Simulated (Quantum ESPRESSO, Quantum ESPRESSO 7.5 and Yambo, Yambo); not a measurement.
## PbO2 (1T monolayer): one start, several treatments of the self-energy

Aim: compare treatments of exchange, screening and correlation for the gap of PbO2 (1T monolayer).

Method: PBE and many-body steps on it, plane waves, in Quantum ESPRESSO 7.5 and Yambo 5.3.0.

## (1) Set-up

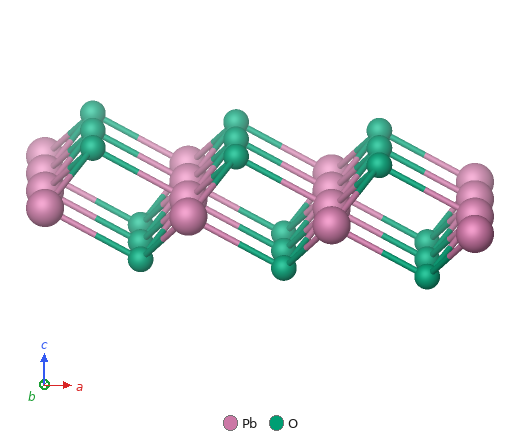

The cell as given, nearly edge on (lead pink, oxygen teal). 3×3×1 cells are drawn. Some periodic images of atoms are drawn too.

The cell holds 3 atoms: 1 Pb and 2 O. Its edges and angles: a = 3.418 Å, b = 3.418 Å, c = 14.000 Å, α = 90.0°, β = 90.0°, γ = 120.0°. Vacuum lies along c.

As a file:

```cif
data_structure
_symmetry_space_group_name_H-M 'P 1'
_symmetry_Int_Tables_number 1
_cell_length_a 3.4178
_cell_length_b 3.4178
_cell_length_c 14.0000
_cell_angle_alpha 90.000
_cell_angle_beta 90.000
_cell_angle_gamma 120.000
_cell_volume 141.63
loop_
_atom_site_label
_atom_site_type_symbol
_atom_site_fract_x
_atom_site_fract_y
_atom_site_fract_z
_atom_site_occupancy
Pb1 Pb 0.00000 0.00000 0.50000 1
O2 O 0.33333 0.66667 0.57616 1
O3 O 0.66667 0.33333 0.42384 1
```

The structure was relaxed with PBE. The runs that relaxed it are not among those shown. Spin-orbit coupling is left out unless a step names it.

## (2) Empty states on the mesh, 9×9×1 mesh, 126 bands

This step: Quantum ESPRESSO 7.5; DFT, PBE, plane waves, norm-conserving pseudopotentials.

The sums over transitions need many empty states on a uniform mesh; this step solves for them.

File pw.in:

```
&control
  calculation = 'nscf'
  prefix = 'x'
  outdir = 'o'
  pseudo_dir = 'pseudo'
/
&system
  ibrav = 0
  nat = 3
  ntyp = 2
  ecutwfc = 72.0
  nbnd = 126
  force_symmorphic = .true.
/
&electrons
  conv_thr = 1e-9
  electron_maxstep = 80
  diago_full_acc = .true.
  diago_thr_init = 5e-6
/
ATOMIC_SPECIES
  Pb 207.2 Pb.upf
  O 15.999 O.upf
CELL_PARAMETERS angstrom
  3.4177735465 -0.0000000001 0.0000000000
  -1.7088867731 2.9598787157 0.0000000000
  0.0000000000 0.0000000000 14.0000000000
ATOMIC_POSITIONS crystal
  Pb 0.0000000000 0.0000000000 0.5000000000
  O 0.3333333333 0.6666666667 0.5761569020
  O 0.6666666667 0.3333333333 0.4238430980
K_POINTS automatic
  9 9 1 0 0 0
```

Launch:

```sh
OMP_NUM_THREADS=1 mpirun -n 4 pw.x -nk 4 -in pw.in > pw.out
```

What it wrote:

```text
Program PWSCF v.7.5 starts

     This program is part of the open-source Quantum ESPRESSO suite
     for quantum simulation of materials; please cite
         "P. Giannozzi et al., J. Phys.:Condens. Matter 21 395502 (2009);
         "P. Giannozzi et al., J. Phys.:Condens. Matter 29 465901 (2017);
         "P. Giannozzi et al., J. Chem. Phys. 152 154105 (2020);
     in publications or presentations arising from this work. More details at

     Atomic positions and unit cell read from directory:
     o/x.save/

     Message from routine setup:
[...]
31.7163  32.3206  32.7127  32.9668  33.1525  33.2996  33.9281  34.4606
     [... 4 further rows ...]
    47.5740  47.6389  47.6801  47.8889  47.9853  48.5904  48.8657  48.9892
    48.9893  49.4139  49.6797  49.7785  50.2093  50.8226

          k = 0.0000 0.3849 0.0000 (  9869 PWs)   bands (ev):

     [... further k-points ...]

     highest occupied, lowest unoccupied level (ev):    -3.2667   -2.0222

     XML data file, pseudopotentials, collected wavefunctions

=------------------------------------------------------------------------------=
   JOB DONE.
=------------------------------------------------------------------------------=
```

Elapsed: 29 s, on 4 MPI ranks of Arm Neoverse V2, shared host; peak memory 0.68 GiB.

Numbers from this step:

| Quantity | Value |
| --- | --- |
| gap | 1.245 eV |
| k of the valence top | 0.2222, 0.3333, 0 |
| k of the conduction bottom | 0, 0, 0 |
| least direct gap | 1.604 eV |
| k points computed | 12 |
| lowest point of the top converged band, above the valence top | 51.6768 eV |

On this mesh the gap is 1.245 eV.

The density comes from a self-consistent run that is not shown.

## (3) Conversion and set-up

This step: Yambo 5.3.0; conversion and set-up on PBE, plane waves, norm-conserving pseudopotentials.

The states are converted to the many-body program's format and the q mesh is built.

Launch:

```sh
(cd o/x.save; p2y > p2y.log; mv SAVE ../..); yambo > setup.log
```

What it wrote:

```text
 Yambo, version 5.3.0

 [02] CORE Variables Setup
 =========================

  [02.01] Unit cells
  ==================

  Cell kind             :  HCP
  Atoms in the cell     :  Pb  O
  number of Pb atoms    :  1
  number of O  atoms    :  2

  List of atomic masses
  Mass of Pb    :  207.2000
  Mass of O     :  15.99900

  List of atomic coordinates    : [cc]
  Pb1       :   0.00000   0.00000  13.22808  order 1
  O1       : -0.13396E-09   3.7289       15.243      order 2
  O2       :   3.22933   1.86445  11.21326  order 3

[...]
K/Q-points units:
 rlu = crystal or reduced units; cc = cartesian coordinates; iku = interal k-units

 Q [ 1]         [rlu]:  0.000000  0.000000  0.000000
 Q [ 2]         [rlu]:  0.80102E-17  0.11111       0.0000
 Q [ 3]         [rlu]:  0.16020E-16  0.22222       0.0000
[...]
Q [ 8]         [rlu]:  0.111111  0.333333  0.000000
 Q [ 9]         [rlu]:  0.111111  0.444444  0.000000
 Q [10]         [rlu]:  0.222222  0.222222  0.000000
 Q [11]         [rlu]:  0.222222  0.333333  0.000000
 Q [12]         [rlu]:  0.333333  0.333333  0.000000

  [03.01] X indexes
  =================

   [03.01.01] Sigma indexes
   ========================

 [06] Game Over & Game summary
```

## (4) G0W0, Godby-Needs plasmon pole

G0W0 replaces the xc potential by the self-energy, built once from these orbitals. Only a window of levels is corrected, while the sums run over the empty bands that the input names.

This step: G0W0 on PBE, plane waves, norm-conserving pseudopotentials.

File gw2.in:

```
HF_and_locXC
gw0
dyson
ppa
em1d
rim_cut
rim_w
RandQpts= 3000000
RandGvec= 100 RL
CUTGeo= "slab z"
RandGvecW= 9 RL
EXXRLvcs= 72 Ry
VXCRLvcs= 288 Ry
Chimod= "HARTREE"
% BndsRnXp
 1 | 65 |
%
NGsBlkXp= 6.5 Ry
% LongDrXp
 1 | 1 | 0 |
%
% GbndRnge
 1 | 65 |
%
DysSolver= "n"
ExtendOut
PPAPntXp= 27.21138 eV
% QPkrange
 11 | 11 | 12 | 15 |
 1 | 1 | 12 | 15 |
%
```

Launch:

```sh
OMP_NUM_THREADS=1 mpirun -n 4 yambo -F gw2.in -J gw2 -C gw2 > gw2.log
```

What it wrote:

```text
 Yambo, version 5.3.0

 [02] CORE Variables Setup
 =========================

  [... cell, symmetries and grids as in the set-up ...]

  [02.05] Energies & Occupations
  ==============================

  [X] === General ===
  [X] Electronic Temperature                        :  0.000000  0.000000 [eV K]
  [X] Bosonic    Temperature                        :  0.000000  0.000000 [eV K]
  [X] Finite Temperature mode                       : no
  [X] El. density                                   :  0.18358E+24 [cm-3]
  [X] Fermi Level                                   : -3.266667 [eV]

  [X] === Gaps and Widths ===
  [X] Conduction Band Min                           :  1.244515 [eV]
  [X] Valence Band Max                              :  0.000000 [eV]
  [X] Filled Bands                                  :  13
  [X] Empty Bands                                   :   14  126
  [X] Direct Gap                                    :  1.604166 [eV]
  [X] Direct Gap localized at k                     :  1
  [X] Indirect Gap                                  :  1.244515 [eV]
  [X] Indirect Gap between kpts                     :  11   1
  [X] Last valence band width                       :  0.359651 [eV]
  [X] 1st conduction band width                     :  2.437372 [eV]

 [03] Transferred momenta grid and indexing
 ==========================================

 IBZ Q-points                                      :  12
 BZ  Q-points                                      :   81

 K/Q-points units:
 rlu = crystal or reduced units; cc = cartesian coordinates; iku = interal k-units

 Q [ 1]         [rlu]:  0.000000  0.000000  0.000000
 Q [ 2]         [rlu]:  0.80102E-17  0.11111       0.0000
 Q [ 3]         [rlu]:  0.16020E-16  0.22222       0.0000
 Q [ 4]         [rlu]:  0.24031E-16  0.33333       0.0000
 Q [ 5]         [rlu]:  0.32041E-16  0.44444       0.0000
 Q [ 6]         [rlu]:  0.111111  0.111111  0.000000
 Q [ 7]         [rlu]:  0.111111  0.222222  0.000000
 Q [ 8]         [rlu]:  0.111111  0.333333  0.000000
 Q [ 9]         [rlu]:  0.111111  0.444444  0.000000
 Q [10]         [rlu]:  0.222222  0.222222  0.000000
 Q [11]         [rlu]:  0.222222  0.333333  0.000000
 Q [12]         [rlu]:  0.333333  0.333333  0.000000

 [04] Coloumb potential Random Integration (RIM)
 ===============================================

 Performing RIM of v_slab

  [04.01] RIM initialization
  ==========================

  * Diagonal components only detected *

  8 x (sBL volume)        :  0.025633 [a.u.]
  sBZ random points       :  3000000
  Points outside the sBZ  :  24000829
  RL volume               :  0.259536 [a.u.]
  Integrated volume       :  0.259527 [a.u.]

  [04.02] RIM integrals
  =====================

  Gamma point sphere radius             :  0.029307 [a.u.]
  Points outside the sphere             :  2398884
  [Int_sBZ(q=0) 1/q^2]*(Vol_sBZ)^(-1/3) =:  7.176830
                                 should be <:  7.795600

  Summary of Coulomb integrals for non-metallic bands |Q|[au] RIM/Bare

  Q [1] 0.100000E-4 0.920626 * Q [2] 0.124814 0.875729
  Q [6] 0.216185 0.976731 * Q [3] 0.249629 0.990875
  Q [7] 0.330228 1.005297 * Q [4] 0.374443 1.007433
  Q [10] 0.432370 1.007958 * Q [8] 0.450025 1.007828
  Q [5] 0.499257 1.007206 * Q [11] 0.544053 1.006530
  Q [9] 0.571971 1.006074 * Q [12] 0.648554 1.004970
  Non-periodic chartesian directions : none
  Optical renormalization            :  26.45617 [au]
  Polarizability dimension           : length

 [05] Coloumb potential CutOffslab
 =================================

 Cut directionsZ
 Slab Cutoff:Z
 Symmetry test passed : yes

 [06] Dipoles
 ============

  [06.01] Setup: observables and procedures
  =========================================

 [07] Dynamic Dielectric Matrix (PPA)
 ====================================

 [WR./gw2//ndb.pp]---------------------------------------------------------------
  Brillouin Zone Q/K grids (IBZ/BZ)                :   12   81   12   81
  RL vectors                                       :  12197 [WF]
[...]
BZ energy Double Grid                            : no
  BZ energy DbGd points                            : 0
  BZ Q point size factor                           : -1.000000
  X Optical Averaged directions                    : none

 [08] Local Exchange-Correlation + Non-Local Fock
 ================================================

 [VXC] Plane waves :   78893
 [EXS] Plane waves :   9893

 QP @ state[ 1 ] K range:  1  1
 QP @ state[ 1 ] b range:  12  15
 QP @ state[ 2 ] K range:  11  11
 QP @ state[ 2 ] b range:  12  15

 [xc] Functional : Perdew, Burke & Ernzerhof(X)+Perdew, Burke & Ernzerhof(C)
 [xc] LIBXC used to calculate xc functional
  PP Number of Atomic Species                      :  2
  NLCC RL compoments                               :   78893
  PP Number of Atomic Species                      :  2
  NLCC RL compoments                               :   78893

 [xc] E_xc :  -14.35109 [Ha]
      E_xc :  -28.70218 [Ry]

  Local XC kind (lXC) : Perdew, Burke & Ernzerhof(X)+Perdew, Burke & Ernzerhof(C)
  Non-Local XC kind (nlXC) : Hartree-Fock

  Corrections @ K [1] :  [eV]
 <12|nlXC|12> = -23.82030 -0.33928E-17 <12|lXC|12> = -19.84074 -0.37763E-15
 <13|nlXC|13> = -23.82030 -0.15847E-16 <13|lXC|13> = -19.84074 -0.38946E-29
 <14|nlXC|14> = -15.38952 -0.31236E-17 <14|lXC|14> = -16.80665  0.47204E-16
 <15|nlXC|15> = -8.004174  0.15843E-18 <15|lXC|15> = -11.22043 -0.87636E-28

  Corrections @ K [11] :  [eV]
 <12|nlXC|12> = -24.12073 -0.69124E-17 <12|lXC|12> = -19.26025 -0.37763E-15
 <13|nlXC|13> = -24.60992 -0.93463E-17 <13|lXC|13> = -19.49169 -0.18882E-15
 <14|nlXC|14> = -15.27601  0.14526E-17 <14|lXC|14> = -19.12774 -0.19472E-15
 <15|nlXC|15> = -8.383568  0.39119E-18 <15|lXC|15> = -12.93744 -0.24782E-15

 [09] Dyson equation: Newton solver
 ==================================

  [09.01] RIM-W interpolation
  ===========================

  [WARNING] RIM-W works only for 2D semiconductors with slab cutoff
  Found compatible q grid: 2D
  q_min[ 1 ]:  0.11111      0.40682E-11   0.0000     [rlu]
   0.111111  0.055556  0.000000 [iku]
  q_min[ 2 ]:  0.54961E-11  0.11111       0.0000     [rlu]
   0.92500E-11  0.11111       0.0000     [iku]
  G-vectors :   9
  G-vectors loaded:   61
  Number of interpolated frequencies:  2

  Evaluating coefficients q = 0
  Evaluating coefficients q = 0

  [09.02] RIM-W integrals
  =======================

  8 x (sBL volume)        :  0.025633 [a.u.]
  sBZ random points       :  3000000
  Points outside the sBZ  :  24000829
  RL volume               :  0.259536 [a.u.]
  Integrated volume       :  0.259527 [a.u.]

  [09.03] RIM integrals
  =====================

  Comparison between head Wc = W - v averages: < Wc > [au] RIM-W/RIM

   < -Wc [Q = 1] > 0.161193E-1 0.130602E-4 * < -Wc [Q = 2] > 0.004273 0.004173
   < -Wc [Q = 3] > 0.975478E-3 0.963033E-3 * < -Wc [Q = 4] > 0.355746E-3 0.352440E-3
   < -Wc [Q = 5] > 0.164491E-3 0.163432E-3 * < -Wc [Q = 6] > 0.001365 0.001345
   < -Wc [Q = 7] > 0.492933E-3 0.488195E-3 * < -Wc [Q = 8] > 0.219543E-3 0.218116E-3
   < -Wc [Q = 9] > 0.112935E-3 0.112437E-3 * < -Wc [Q = 10] > 0.245726E-3 0.244210E-3
   < -Wc [Q = 11] > 0.131346E-3 0.130814E-3 * < -Wc [Q = 12] > 0.795997E-4 0.793873E-4

  Comparison between head Wc = W - v averages: < Wc > [au] RIM-W/RIM

   < -Wc [G = 1,G`=0] > 0.161193E-1 0.130602E-4 * < -Wc [G = 2,G`=0] >-0.968678E-3  0.00000
   < -Wc [G = 3,G`=0] >-0.968707E-3  0.00000 * < -Wc [G = 4,G`=0] > 0.295082E-4  0.00000
   < -Wc [G = 5,G`=0] > 0.295113E-4  0.00000 * < -Wc [G = 6,G`=0] > 0.243729E-4  0.00000
   < -Wc [G = 7,G`=0] > 0.243671E-4  0.00000 * < -Wc [G = 8,G`=0] >-0.863591E-5  0.00000
   < -Wc [G = 9,G`=0] >-0.863552E-5  0.00000

 [10] G0W0 (W PPA)
 =================

 [  GW  ] Bands range     :    1   65
 [GW/PPA] G damping       :  0.100000 [eV]

 QP @ state[ 1 ] K range:  1  1
 QP @ state[ 1 ] b range:  12  15
 QP @ state[ 2 ] K range:  11  11
 QP @ state[ 2 ] b range:  12  15

  Sc/G bands                                       :    1   65
  Sc/G damping                                     :  0.100000 ev
  Sc bands terminator                              : no
  Sx RL components                                 :   9893

  QP @ state[ 1 ] K range                          :  1  1
  QP @ state[ 1 ] b range                          :  12  15
  QP @ state[ 2 ] K range                          :  11  11
  QP @ state[ 2 ] b range                          :  12  15
  GF energies kind                                 : Perdew, Burke & Ernzerhof(X)+Perdew, Burke & Ernzerhof(C)
  GF WF`s kind                                     : Perdew, Burke & Ernzerhof(X)+Perdew, Burke & Ernzerhof(C)
  Xs energies kind                                 : Perdew, Burke & Ernzerhof(X)+Perdew, Burke & Ernzerhof(C)
  Xs WF`s kind                                     : Perdew, Burke & Ernzerhof(X)+Perdew, Burke & Ernzerhof(C)

 [14] Game Over & Game summary
```

This step gave:

| Property | Result |
| --- | --- |
| G0W0 gap on the points computed | 2.620 eV |
| starting gap on the mesh | 1.245 eV |
| k of the valence top | 0.2222, 0.3333, 0 |
| k of the conduction bottom | 0, 0, 0 |
| least direct G0W0 gap on the computed points | 2.742 eV |
| Z at the valence top | 0.7268 |
| Z at the conduction bottom | 0.7747 |

The gap on the mesh goes from 1.24 eV to 2.62 eV, a correction of +1.38 eV.

(Part 1 of 2 ends here.)

[Paths, hosts, dates, memory and timing lines, banners, echoed tables and standing remarks are left out of the program output.]

[Logs are printed without paths, hosts, clocks, repeated set-up lines and the standing remarks that a program may print on its own settings, such as how far it seeks lower states.]

[Runs of the session that timed out or met a known fault of the program may be left out.]

[Hosts, paths, dates, database ids (printed as entryN), source tags and the programs' standing remarks are cut or masked in the printed files.]
